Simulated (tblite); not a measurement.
**Relaxed scan of C7H16OSi**

C7H16OSi, computed with GFN2-xTB relaxed scan under a harmonic restraint, gas phase (tblite 0.8.0).

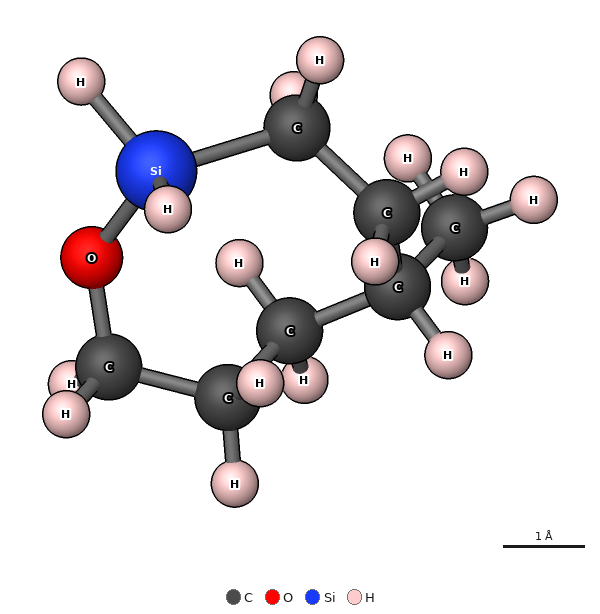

**Figure 1.** The structure (ball-and-stick view, seen at a tilt).

Input:
```
{"job": {"xc": "GFN2-xTB", "basis": "xTB", "coordinate": [["t", [4, 5, 6, 7], 1.0]], "kind": "drive"}, "charge": 0, "multiplicity": 1}
C      2.535570    -0.675971    -0.388520
C      1.290209    -0.538086     0.488644
C      0.112789    -1.240591    -0.192203
C     -1.177822    -1.242446     0.634450
C     -2.381691    -0.890845    -0.233025
O     -2.252301     0.345799    -0.869281
Si    -1.538269     1.729219    -0.420751
C      0.371721     1.754117    -0.316885
C      1.018643     0.941354     0.812868
H      2.392724    -0.175914    -1.343661
H      3.401647    -0.236514     0.101655
H      2.750393    -1.724409    -0.584466
H      1.492740    -1.048731     1.438898
H      0.403985    -2.269142    -0.416934
H     -0.079652    -0.747784    -1.145761
H     -1.116282    -0.505075     1.434472
H     -1.347865    -2.217353     1.093791
H     -3.292093    -0.874769     0.380472
H     -2.511795    -1.641183    -1.022041
H     -2.035661     2.195965     0.883150
H     -1.982396     2.548713    -1.541288
H      0.656474     2.799362    -0.178421
H      0.811131     1.459707    -1.271001
H      1.980076     1.393512     1.073484
H      0.395333     1.012980     1.707736
```

The first line tells a small driver script what to run in tblite; the rest is the geometry in Å.

Command:
```bash
OMP_NUM_THREADS=1 python <driver script> task.json out
```

The program's output:
```
point  coordinate     E/eV
  0     56.100     -789.15916
  1     42.900     -789.13205
  2     29.700     -789.10300
  3     16.300     -789.08010
  4      2.900     -789.06707
  5    -10.400     -789.06903
  6    -23.800     -789.08055
  7    -37.200     -789.10349
  8    -50.400     -789.12834
  9    -63.600     -789.14866
 10    -76.700     -789.15946
```

Summary:

| quantity | value |
| --- | --- |
| outcome | converged |
| hardware | 1 CPU thread, shared host |
| wall time | 4.9 s |
| peak memory | 0.2 GiB |

Hardware: one thread of Arm Neoverse N1. The machine was shared with other jobs.
